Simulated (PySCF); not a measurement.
Input file:

```
{"job": {"kind": "nmr", "xc": "PBE0", "basis": "pcSseg-1"}, "charge": 0, "multiplicity": 1}
N      3.542606    -1.278094    -0.013868
C      2.529554    -0.744447    -0.001924
C      1.245285    -0.131601     0.008404
C      0.113404    -0.944529    -0.037889
C     -1.134748    -0.328590    -0.027256
O     -2.290014    -1.019310    -0.068870
C     -1.183872     1.065218     0.028822
C      0.009121     1.765732     0.070611
N      1.198644     1.195777     0.061169
H      0.211101    -2.020547    -0.080857
H     -2.122035    -1.969629    -0.108680
H     -2.138363     1.564435     0.038578
H      0.014928     2.846070     0.114033
```

Launched as:

```sh
OMP_NUM_THREADS=1 python probes_run.py task.json out
```

Geometry: GFN2-xTB.

Method: PBE0/pcSseg-1, SCF density, gas phase, non-relativistic (PySCF 2.14.0).

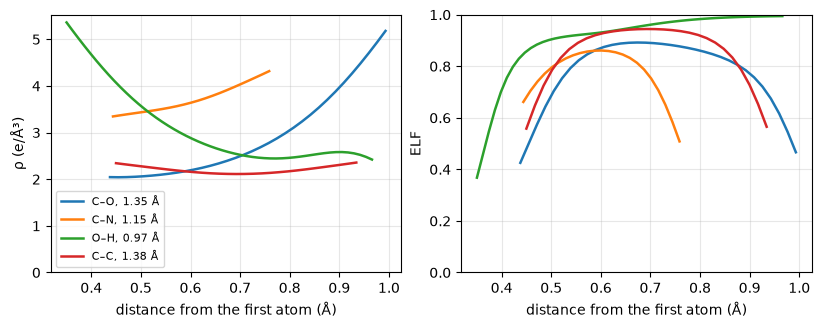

C$_{6}$H$_{4}$N$_{2}$O. Electron density and ELF along straight lines between neighbouring atoms. The curves leave out the atomic cores.

What can be read from the curves?

Answer. C–O (1.35 Å): ρ is about 2.4 e/Å³ halfway, with its minimum of 2 e/Å³ about 0.5 Å from C; the ELF peaks at about 0.90 between the atoms, as expected for a polar covalent bond.
C–N (1.15 Å): ρ is about 3.6 e/Å³ halfway; the ELF peaks at about 0.85 between the atoms; a short, multiple covalent bond.
O–H (0.97 Å): ρ is about 3.7 e/Å³ halfway; the ELF climbs to about 1 towards the hydrogen, as it does in any bond to H (a covalent bond by its length).
C–C (1.38 Å): ρ is about 2.1 e/Å³ halfway; the ELF peaks at about 0.95 between the atoms: localised, covalent bonding.

Time and hardware: the PBE0/pcSseg-1 NMR shielding run behind this (13 atoms in its input) took 25 s of wall time on one thread of Arm Neoverse V1, with a peak memory of 0.76 GiB. The host was shared with other jobs, which can slow a run.
